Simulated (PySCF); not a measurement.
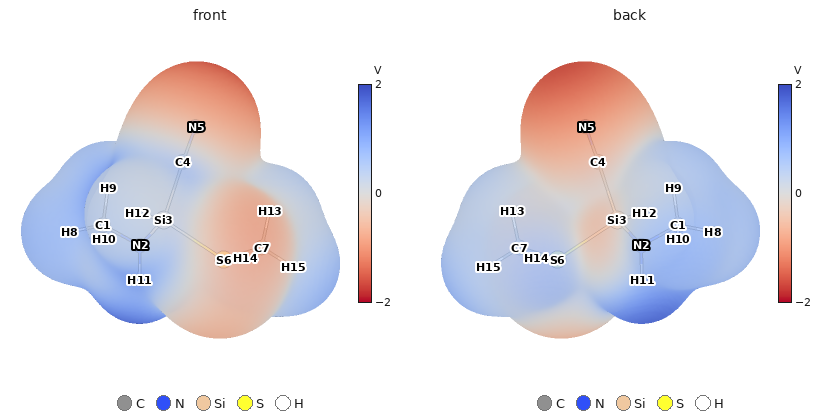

Figure. C3H8N2SSi. The molecular electrostatic potential painted on the density surface at 0.001 e/bohr³, seen from the front and from behind; red is negative and blue positive.

Geometry: GFN2-xTB.

These are results of PBE0/pcSseg-1, SCF density, gas phase, non-relativistic in PySCF 2.14.0, not measurements.

```yaml
atoms:
  - { symbol: C, position_ang: [-2.2639, -0.5566, -0.6504] }
  - { symbol: N, position_ang: [-0.9511, -0.7640, -0.0760] }
  - { symbol: Si, position_ang: [-0.1019, 0.4275, 0.8123] }
  - { symbol: C, position_ang: [-0.0250, 1.8885, -0.3537] }
  - { symbol: N, position_ang: [0.0495, 2.7734, -1.0767] }
  - { symbol: S, position_ang: [1.8893, -0.2984, 1.1475] }
  - { symbol: C, position_ang: [2.5419, -0.2862, -0.5541] }
  - { symbol: H, position_ang: [-3.0642, -0.7136, 0.0789] }
  - { symbol: H, position_ang: [-2.3296, 0.4659, -1.0156] }
  - { symbol: H, position_ang: [-2.4135, -1.2384, -1.4879] }
  - { symbol: H, position_ang: [-0.7903, -1.7333, 0.1613] }
  - { symbol: H, position_ang: [-0.5795, 0.9063, 2.1050] }
  - { symbol: H, position_ang: [2.5559, 0.7330, -0.9282] }
  - { symbol: H, position_ang: [1.9264, -0.9163, -1.1879] }
  - { symbol: H, position_ang: [3.5515, -0.6798, -0.5020] }
```

Which sites attract a positive test charge, and which a negative one?

A positive charge is drawn to the negative regions and a negative charge to the positive ones. The most negative region (about −1.6 V) lies over N5, the most positive (about +1.6 V) over H11. N5 is a likely acceptor of a hydrogen bond.

What dipole moment does the calculation give?

Its dipole moment is 3.74 D.

Cost: the PBE0/pcSseg-1 NMR shielding run behind this (15 atoms in its input) took 30 s (wall time) on one thread of Arm Neoverse V1, with a peak memory of 0.78 GiB. The host was shared, so the time is rough.
